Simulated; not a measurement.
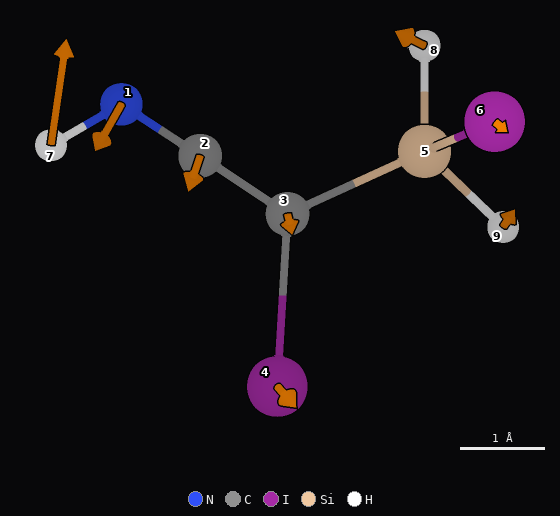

A relaxation of C₂H₃I₂NSi. The starting structure is drawn; orange arrows show the displacements, 2 times their true length. The two geometries are superimposed by the best rigid fit.

A ball-and-stick model, seen at a tilt.

The run was meant to prepare an end point of a later path (hydrogen shift) calculation, from a guessed geometry; whether the relaxed structure still is that end point isn't judged here.

Level of theory: RKS PBE/def2-SVP. Settings: no spin polarisation; force threshold 0.02 eV/Å; at most 50 steps.

### What happened in the run?

The atom that moves furthest after the best rigid fit is H7 (0.68 Å). Largest moves by element: H 0.68 Å, N 0.43 Å, C 0.27 Å, I 0.24 Å, Si 0.04 Å. Some distances before and after: N1–C2 1.150 → 1.230 Å, C2–C3 1.275 → 1.328 Å, Si5–H8 1.448 → 1.501 Å, C3–Si5 1.817 → 1.863 Å. Bond angles that change, for instance: C2–N1–H7 112.1° → 118.6°, N1–C2–C3 177.6° → 172.7°, C3–Si5–H8 113.1° → 108.5°. Over 15 geometry steps the energy falls by 31.5 kcal/mol. The largest force component goes from 6.2 to 0.016 eV/Å.

Timing: the PBE/def2-SVP relaxation behind this (9 atoms in its input) took 23 s (wall time) on 2 threads of AMD EPYC 9R45 (Zen 5), with a peak memory of 0.2 GiB. Command: `dft run input.yaml --threads 2 --pin off --max-ram 3072MiB --backend cpu --events-out ev --progress --plain --runs-dir out`. The host was shared with other jobs. The program was a development build.
